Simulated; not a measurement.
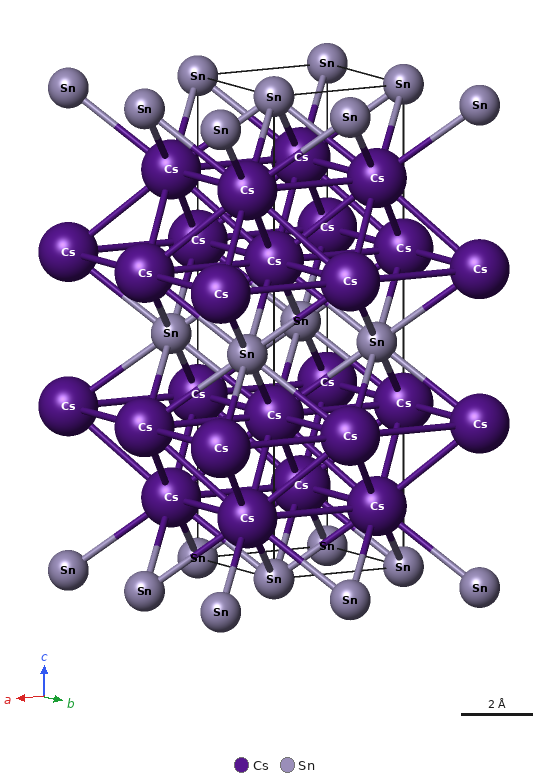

Figure 1. The structure as given in the input (ball-and-stick view of the cell 2 times as large as that of the calculation, set on its symmetry axes, repeated 2 × 2 × 1, seen at an oblique angle). Near neighbours in the crystal (not all of them lie inside the picture): Cs has 8 Cs at 3.93 to 4.28 Å and 4 Sn at 3.76 Å; Sn has 8 Cs at 3.76 Å.

Run report: Cs2Sn, geometry relaxation (part 1 of 3)

- system: Cs2Sn (I4/mmm, 3 atoms in the cell)
- method: DFT PBE, scalar-relativistic, plane waves, PAW, no spin polarisation

The structure was made by swapping elements on the sites of another compound; it need not be a known phase. It belongs to a series of runs on one base structure; here: Ti2Pd type (I4/mmm, No. 139).

Input:
```yaml
crystal:
  lattice:
    - [-2.1409773453, 2.1409773453, 6.9661444107]
    - [2.1409773453, -2.1409773453, 6.9661444107]
    - [2.1409773453, 2.1409773453, -6.9661444107]
  atoms:
    - { symbol: Cs, position: [0.34, 0.34, 0.0] }
    - { symbol: Cs, position: [0.66, 0.66, 0.0] }
    - { symbol: Sn, position: [0.0, 0.0, 0.0] }
basis:
  ecutwfc: 420
kpoints:
  mp_grid: { grid: [16, 16, 16] }
hamiltonian:
  xc: pbe
scf:
  occupations: { method: gaussian, width: 0.1 }
output:
  forces: true
  stress: true
  eigenvalues: true
relax:
  adjacent_minimum: "off"
  f_tol: 0.01
  max_steps: 80
  cell: { stress_tol: 0.05 }
```

Machine: 1 thread of Arm Neoverse V2, 24 GiB of memory available, shared host.

Command:
```bash
dft run input.yaml --threads 1 --pin off --max-ram 2560MiB --backend cpu --events-out ev --progress --plain --runs-dir out
```

Log:
```
basis.fft_grid_basis auto: the FFT boxes are laid along the combinations [[1, 0, 1], [0, 1, 1], [0, 0, 1]] of the cell's own vectors, 4.282, 4.282 and 7.596 Å long. The dense box has 30×30×54 points. Along the cell's own vectors, as sized, it would have 54×54×54, 3.24 times as many. Of the 16 symmetry operations that the crystal satisfies within crystal.symmetry.tolerance (time reversal apart; of a slab, those that keep its plane) the dense box along the cell's own vectors carries 16, and the one as laid loses 12 of those. basis.fft_grid_basis: typed keeps the cell's own vectors: state it where this run's energies or levels are differenced outside the engine with another run's, or held beside a run that keeps those vectors.
Engine: dft, aarch64-unknown-linux-gnu
Pseudopotentials: kind: paw
Pseudopotential: Cs, paw, valence charge 9, recommended cutoff 420 eV (normal), Cs.paw
Pseudopotential: Sn, paw, valence charge 14, recommended cutoff 420 eV (normal), Sn.paw
Functional definition: PBE
  parameter kappa = 0.804
  parameter beta = 0.06672455060314922
  exchange = pbe_x(kappa = kappa, mu = beta*pi^2/3)
  correlation = pbe_c(beta = beta)
Crystal: 3 atoms, lattice volume = 127.725 Å³
Basis set: ecut = 420 eV, 2495 PW (Γ), FFT grids on a1+a3, a2+a3, a3, exchange–correlation on 60×60×108 points (8 copies of the dense FFT grid, shifted against one another)
Bands: 20, of which v1, the nominal top of the filled ones, is band 16 counted from 1 (15 counted from 0)
Symmetry: 16 space group operations
Space group: I4/mmm (ITA 139), of the structure as read, at distance tolerance 5.0e-5 Å
k-points: 349 of 4096
Non-local potential: Cs, projectors of the file, l = 0: 3, l = 1: 2, l = 2: 2, l = 3: 2
Non-local potential: Sn, projectors of the file, l = 0: 2, l = 1: 2, l = 2: 2, l = 3: 2
PAW form: soft (Blöchl's): semilocal exchange-correlation on the pseudo side does not see the compensation charge
PAW one-centre angular grid: Cs, 194 points (default); XC on 64 Gauss nodes
PAW one-centre angular grid: Sn, 590 points (default); XC on 64 Gauss nodes
Initial density: superposition of atomic densities (neutral atoms: chi_scale 0, normalization atom), corrected by the library's trained network
Initial wavefunctions: pseudopotential atomic-orbital guess
Functional: x = pbe(κ = 0.804, μ = 0.2195149727645171), c = pbe(β = 0.06672455060314922)
SCF iter   1: F=—  HF=-17365.348168 eV  |F-HF|=—  |Δ(HF+E_count)|=         —  Δρ=1.95e-3  dr2=8.94e-3  ethr=1.77e-3  ⟨swp⟩=8.3  Hψ=37916  notcnv=0
preconditioner: auto → Kerker (q_TF=auto, 2.166 Å⁻¹)  [metal: Δε(μ)=0.004 eV  Ē_g=9.261 eV  σ=0.100 eV  W_gap=0.02  n_scr=24 (ndim 8)  ℏωp=13.9 eV  f_vac=0.000  D(μ)=2.43/eV (n_scr^D=12)]
SCF iter   2: F=—  HF=-17365.347095 eV  |F-HF|=—  |Δ(HF+E_count)|=   1.07e-3  Δρ=1.16e-3  dr2=4.06e-3  ethr=2.79e-5  ⟨swp⟩=2.3  Hψ=14061  notcnv=0
SCF iter   3: F=—  HF=-17365.346270 eV  |F-HF|=—  |Δ(HF+E_count)|=   8.25e-4  Δρ=3.13e-4  dr2=2.65e-4  ethr=1.27e-5  ⟨swp⟩=2.7  Hψ=12217  notcnv=0
SCF iter   4: F=—  HF=-17365.346253 eV  |F-HF|=—  |Δ(HF+E_count)|=   1.74e-5  Δρ=1.28e-4  dr2=3.07e-5  ethr=8.27e-7  ⟨swp⟩=2.0  Hψ=11860  notcnv=0
SCF iter   5: F=—  HF=-17365.346258 eV  |F-HF|=—  |Δ(HF+E_count)|=   4.68e-6  Δρ=4.29e-5  dr2=4.37e-6  ethr=9.60e-8  ⟨swp⟩=2.1  Hψ=12231  notcnv=0
SCF iter   6: F=—  HF=-17365.346259 eV  |F-HF|=—  |Δ(HF+E_count)|=   1.02e-6  Δρ=9.20e-6  dr2=2.24e-7  ethr=1.37e-8  ⟨swp⟩=2.8  Hψ=11979  notcnv=0
SCF iter   7: F=-17365.346259 eV  HF=-17365.346259 eV  |F-HF|=1.31e-9  |Δ(HF+E_count)|=   3.58e-8  Δρ=2.64e-6  dr2=2.79e-8  ethr=3.13e-10  ⟨swp⟩=7.4  Hψ=35687  notcnv=0
SCF 1 converged in 7 iterations: F = -17365.346259 eV  dr2 = 2.79e-8
  greatest PAW one-centre occupation: 0.991 electrons in one spin orbital (limit 2), on the Sn atom at site 2 (counted from 0), in its partial waves of l = 2
relax step   1: F+E_penalty+E_count = -17365.34625884 eV  Δ(F+E_penalty+E_count) = +0.000e0 eV  max|allowed force component| = 1.824e-1 eV/Å  Δτ_max = 0.0000 Å  P = +2.299 GPa  Ω = 127.725 Å³  (7 SCF iters, dr2 threshold 1.00e-7 eV, accepted)
Crystal: 3 atoms, lattice volume = 136.422 Å³
Basis set: ecut = 420 eV, 2695 PW (Γ), FFT grids on a1+a3, a2+a3, a3, exchange–correlation on 60×60×108 points (8 copies of the dense FFT grid, shifted against one another)
Initial density: handed on by an earlier stage of this run
Initial wavefunctions: those handed on with the density
iter 1 solved again at ethr=1.86e-4 eV; its pass at ethr=3.10e-3 eV (dr2=5.94e-2 eV) is discarded
SCF iter   1: F=—  HF=-17365.478603 eV  |F-HF|=—  |Δ(HF+E_count)|=         —  Δρ=2.88e-3  dr2=6.04e-2  ethr=1.86e-4  ⟨swp⟩=1.0  Hψ=46512  notcnv=0
preconditioner: auto → Kerker (q_TF=auto, 2.143 Å⁻¹)  [metal: Δε(μ)=0.001 eV  Ē_g=9.190 eV  σ=0.100 eV  W_gap=0.00  n_scr=24 (ndim 8)  ℏωp=13.5 eV  f_vac=0.000  D(μ)=2.52/eV (n_scr^D=12)]
SCF iter   2: F=—  HF=-17365.470271 eV  |F-HF|=—  |Δ(HF+E_count)|=   8.33e-3  Δρ=1.84e-3  dr2=2.95e-2  ethr=1.86e-4  ⟨swp⟩=1.0  Hψ=6980  notcnv=0
SCF iter   3: F=—  HF=-17365.462965 eV  |F-HF|=—  |Δ(HF+E_count)|=   7.31e-3  Δρ=4.85e-4  dr2=1.08e-3  ethr=9.22e-5  ⟨swp⟩=2.5  Hψ=9522  notcnv=0
SCF iter   4: F=—  HF=-17365.462930 eV  |F-HF|=—  |Δ(HF+E_count)|=   3.55e-5  Δρ=2.42e-4  dr2=2.71e-4  ethr=3.39e-6  ⟨swp⟩=2.2  Hψ=9844  notcnv=0
SCF iter   5: F=—  HF=-17365.462945 eV  |F-HF|=—  |Δ(HF+E_count)|=   1.48e-5  Δρ=5.91e-5  dr2=1.78e-5  ethr=8.45e-7  ⟨swp⟩=2.3  Hψ=11035  notcnv=0
SCF iter   6: F=—  HF=-17365.462950 eV  |F-HF|=—  |Δ(HF+E_count)|=   4.90e-6  Δρ=2.05e-5  dr2=1.07e-6  ethr=5.55e-8  ⟨swp⟩=2.1  Hψ=11600  notcnv=0
SCF iter   7: F=-17365.462950 eV  HF=-17365.462950 eV  |F-HF|=6.21e-8  |Δ(HF+E_count)|=   5.54e-7  Δρ=6.04e-6  dr2=8.55e-8  ethr=9.37e-10  ⟨swp⟩=7.6  Hψ=36653  notcnv=0
SCF 2 converged in 7 iterations: F = -17365.462950 eV  dr2 = 8.55e-8
relax step   2: F+E_penalty+E_count = -17365.46295019 eV  Δ(F+E_penalty+E_count) = -1.167e-1 eV  max|allowed force component| = 1.661e-1 eV/Å  Δτ_max = 0.0475 Å  P = +1.426 GPa  Ω = 136.422 Å³  energy of the carried Pulay correction = -2.466e-4 eV  (7 SCF iters, dr2 threshold 3.00e-7 eV, accepted)
Crystal: 3 atoms, lattice volume = 153.962 Å³
Basis set: ecut = 420 eV, 3017 PW (Γ), FFT grids on a1+a3, a2+a3, a3, exchange–correlation on 60×60×108 points (8 copies of the dense FFT grid, shifted against one another)
iter 1 solved again at ethr=1.05e-3 eV; its pass at ethr=3.10e-3 eV (dr2=3.37e-1 eV) is discarded
SCF iter   1: F=—  HF=-17365.678841 eV  |F-HF|=—  |Δ(HF+E_count)|=         —  Δρ=6.49e-3  dr2=3.35e-1  ethr=1.05e-3  ⟨swp⟩=1.0  Hψ=51561  notcnv=0
preconditioner: auto → LDOS  [metal: Δε(μ)=0.002 eV  Ē_g=9.111 eV  σ=0.100 eV  W_gap=0.01  n_scr=24 (ndim 8)  ℏωp=12.7 eV  f_vac=0.016  D(μ)=3.01/eV (n_scr^D=20)  β→1.0]
SCF iter   2: F=—  HF=-17365.614886 eV  |F-HF|=—  |Δ(HF+E_count)|=   6.40e-2  Δρ=4.68e-3  dr2=7.63e-2  ethr=1.05e-3  ⟨swp⟩=3.2  Hψ=12761  notcnv=0
SCF iter   3: F=—  HF=-17365.594377 eV  |F-HF|=—  |Δ(HF+E_count)|=   2.05e-2  Δρ=9.76e-4  dr2=6.19e-3  ethr=2.39e-4  ⟨swp⟩=2.2  Hψ=14018  notcnv=0  defer=33
SCF iter   4: F=—  HF=-17365.593224 eV  |F-HF|=—  |Δ(HF+E_count)|=   1.15e-3  Δρ=2.54e-4  dr2=3.99e-4  ethr=1.93e-5  ⟨swp⟩=2.5  Hψ=11288  notcnv=0  defer=33
SCF iter   5: F=—  HF=-17365.593243 eV  |F-HF|=—  |Δ(HF+E_count)|=   1.89e-5  Δρ=1.27e-4  dr2=2.92e-5  ethr=1.25e-6  ⟨swp⟩=2.4  Hψ=11881  notcnv=0  defer=33
SCF iter   6: F=—  HF=-17365.593238 eV  |F-HF|=—  |Δ(HF+E_count)|=   5.28e-6  Δρ=2.69e-5  dr2=1.10e-6  ethr=9.14e-8  ⟨swp⟩=2.0  Hψ=11898  notcnv=0  defer=32
SCF iter   7: F=-17365.593240 eV  HF=-17365.593240 eV  |F-HF|=3.12e-8  |Δ(HF+E_count)|=   1.53e-6  Δρ=6.18e-6  dr2=8.82e-8  ethr=9.37e-10  ⟨swp⟩=8.3  Hψ=37810  notcnv=0
SCF 3 converged in 7 iterations: F = -17365.593240 eV  dr2 = 8.82e-8
relax step   3: F+E_penalty+E_count = -17365.59323958 eV  Δ(F+E_penalty+E_count) = -1.303e-1 eV  max|allowed force component| = 5.691e-2 eV/Å  Δτ_max = 0.1776 Å  P = +0.661 GPa  Ω = 153.962 Å³  energy of the carried Pulay correction = -6.980e-4 eV  (7 SCF iters, dr2 threshold 3.00e-7 eV, accepted)
Crystal: 3 atoms, lattice volume = 167.915 Å³
Basis set: ecut = 420 eV, 3289 PW (Γ), FFT grids on a1+a3, a2+a3, a3, exchange–correlation on 60×60×108 points (8 copies of the dense FFT grid, shifted against one another)
iter 1 solved again at ethr=3.34e-5 eV; its pass at ethr=3.10e-3 eV (dr2=1.07e-2 eV) is discarded
SCF iter   1: F=—  HF=-17365.614604 eV  |F-HF|=—  |Δ(HF+E_count)|=         —  Δρ=1.59e-3  dr2=1.35e-2  ethr=3.34e-5  ⟨swp⟩=2.0  Hψ=49919  notcnv=0
eigensolver tolerance schedule calibrated: the retry pair's looser diagonalisation under-reported the residual by θ = 0.21 (0.11/decade); ethr = c·dr2/N_el runs at the constant in force after the calibration composes with the one it found (an armed cap, an earlier calibration), c = 9.0e-2
preconditioner: auto → LDOS  [metal: Δε(μ)=0.007 eV  Ē_g=8.943 eV  σ=0.100 eV  W_gap=0.04  n_scr=32 (ndim 8)  ℏωp=12.2 eV  f_vac=0.018  D(μ)=3.12/eV (n_scr^D=20)  β→1.0]
SCF iter   2: F=—  HF=-17365.612505 eV  |F-HF|=—  |Δ(HF+E_count)|=   2.10e-3  Δρ=9.54e-4  dr2=3.07e-3  ethr=3.34e-5  ⟨swp⟩=2.0  Hψ=11904  notcnv=0
SCF iter   3: F=—  HF=-17365.611625 eV  |F-HF|=—  |Δ(HF+E_count)|=   8.81e-4  Δρ=2.45e-4  dr2=2.06e-4  ethr=8.59e-6  ⟨swp⟩=2.0  Hψ=11888  notcnv=0
SCF iter   4: F=—  HF=-17365.611619 eV  |F-HF|=—  |Δ(HF+E_count)|=   5.71e-6  Δρ=6.32e-5  dr2=1.24e-5  ethr=5.75e-7  ⟨swp⟩=2.0  Hψ=11882  notcnv=0
SCF iter   5: F=—  HF=-17365.611626 eV  |F-HF|=—  |Δ(HF+E_count)|=   7.18e-6  Δρ=1.43e-5  dr2=4.67e-7  ethr=3.46e-8  ⟨swp⟩=2.0  Hψ=10192  notcnv=0
SCF iter   6: F=-17365.611627 eV  HF=-17365.611627 eV  |F-HF|=3.34e-8  |Δ(HF+E_count)|=   1.92e-7  Δρ=4.78e-6  dr2=5.67e-8  ethr=8.40e-10  ⟨swp⟩=7.8  Hψ=37101  notcnv=0
SCF 4 converged in 6 iterations: F = -17365.611627 eV  dr2 = 5.67e-8
relax step   4: F+E_penalty+E_count = -17365.61162657 eV  Δ(F+E_penalty+E_count) = -1.839e-2 eV  max|allowed force component| = 9.090e-2 eV/Å  Δτ_max = 0.0099 Å  P = -0.157 GPa  Ω = 167.915 Å³  energy of the carried Pulay correction = -1.019e-3 eV  (6 SCF iters, dr2 threshold 3.00e-7 eV, accepted)
Crystal: 3 atoms, lattice volume = 167.450 Å³
iter 1 solved again at ethr=2.54e-5 eV; its pass at ethr=3.10e-3 eV (dr2=8.12e-3 eV) is discarded
SCF iter   1: F=—  HF=-17365.618560 eV  |F-HF|=—  |Δ(HF+E_count)|=         —  Δρ=9.31e-4  dr2=7.89e-3  ethr=2.54e-5  ⟨swp⟩=1.8  Hψ=38486  notcnv=0
preconditioner: auto → LDOS  [metal: Δε(μ)=0.001 eV  Ē_g=8.927 eV  σ=0.100 eV  W_gap=0.01  n_scr=32 (ndim 8)  ℏωp=12.2 eV  f_vac=0.016  D(μ)=2.87/eV (n_scr^D=12)  β→1.0]
SCF iter   2: F=—  HF=-17365.617182 eV  |F-HF|=—  |Δ(HF+E_count)|=   1.38e-3  Δρ=6.71e-4  dr2=1.86e-3  ethr=2.47e-5  ⟨swp⟩=2.0  Hψ=10136  notcnv=0
SCF iter   3: F=—  HF=-17365.616707 eV  |F-HF|=—  |Δ(HF+E_count)|=   4.76e-4  Δρ=1.40e-4  dr2=1.55e-4  ethr=5.81e-6  ⟨swp⟩=2.0  Hψ=10131  notcnv=0
SCF iter   4: F=—  HF=-17365.616683 eV  |F-HF|=—  |Δ(HF+E_count)|=   2.34e-5  Δρ=3.73e-5  dr2=1.03e-5  ethr=4.83e-7  ⟨swp⟩=2.2  Hψ=10178  notcnv=0
SCF iter   5: F=—  HF=-17365.616684 eV  |F-HF|=—  |Δ(HF+E_count)|=   6.72e-7  Δρ=2.09e-5  dr2=8.00e-7  ethr=3.23e-8  ⟨swp⟩=2.0  Hψ=11955  notcnv=0
SCF iter   6: F=-17365.616684 eV  HF=-17365.616684 eV  |F-HF|=3.53e-8  |Δ(HF+E_count)|=   2.22e-7  Δρ=4.01e-6  dr2=2.89e-8  ethr=9.37e-10  ⟨swp⟩=7.6  Hψ=36959  notcnv=0
SCF 5 converged in 6 iterations: F = -17365.616684 eV  dr2 = 2.89e-8
relax step   5: F+E_penalty+E_count = -17365.61668380 eV  Δ(F+E_penalty+E_count) = -5.057e-3 eV  max|allowed force component| = 5.059e-3 eV/Å  Δτ_max = 0.0442 Å  P = -0.007 GPa  Ω = 167.450 Å³  energy of the carried Pulay correction = -1.009e-3 eV  (6 SCF iters, dr2 threshold 3.00e-7 eV, accepted)
Crystal: 3 atoms, lattice volume = 169.706 Å³
Basis set: ecut = 420 eV, 3297 PW (Γ), FFT grids on a1+a3, a2+a3, a3, exchange–correlation on 60×60×108 points (8 copies of the dense FFT grid, shifted against one another)
iter 1 solved again at ethr=1.73e-5 eV; its pass at ethr=3.10e-3 eV (dr2=5.54e-3 eV) is discarded
SCF iter   1: F=—  HF=-17365.621615 eV  |F-HF|=—  |Δ(HF+E_count)|=         —  Δρ=8.82e-4  dr2=5.73e-3  ethr=1.73e-5  ⟨swp⟩=2.0  Hψ=49541  notcnv=0
preconditioner: auto → LDOS  [metal: Δε(μ)=0.001 eV  Ē_g=8.898 eV  σ=0.100 eV  W_gap=0.01  n_scr=32 (ndim 8)  ℏωp=12.1 eV  f_vac=0.024  D(μ)=2.90/eV (n_scr^D=12)  β→1.0]
SCF iter   2: F=—  HF=-17365.620610 eV  |F-HF|=—  |Δ(HF+E_count)|=   1.01e-3  Δρ=4.21e-4  dr2=5.93e-4  ethr=1.73e-5  ⟨swp⟩=2.0  Hψ=9914  notcnv=0
SCF iter   3: F=—  HF=-17365.620526 eV  |F-HF|=—  |Δ(HF+E_count)|=   8.37e-5  Δρ=1.82e-4  dr2=2.03e-4  ethr=1.85e-6  ⟨swp⟩=2.2  Hψ=12170  notcnv=0
SCF iter   4: F=—  HF=-17365.620499 eV  |F-HF|=—  |Δ(HF+E_count)|=   2.68e-5  Δρ=6.56e-5  dr2=3.20e-5  ethr=6.34e-7  ⟨swp⟩=2.7  Hψ=10491  notcnv=0
SCF iter   5: F=—  HF=-17365.620499 eV  |F-HF|=—  |Δ(HF+E_count)|=   2.21e-8  Δρ=1.78e-5  dr2=1.66e-6  ethr=1.00e-7  ⟨swp⟩=2.6  Hψ=9265  notcnv=0
SCF iter   6: F=-17365.620499 eV  HF=-17365.620499 eV  |F-HF|=2.16e-8  |Δ(HF+E_count)|=   2.18e-8  Δρ=4.62e-6  dr2=3.46e-8  ethr=1.12e-10  ⟨swp⟩=6.0  Hψ=42759  notcnv=0
SCF 6 converged in 6 iterations: F = -17365.620499 eV  dr2 = 3.46e-8
```

Timing: the PBE cell relaxation behind this (3 atoms in its input) took 15 min of wall time on one thread of Arm Neoverse V2. The machine was shared with other jobs. The program was a development build.
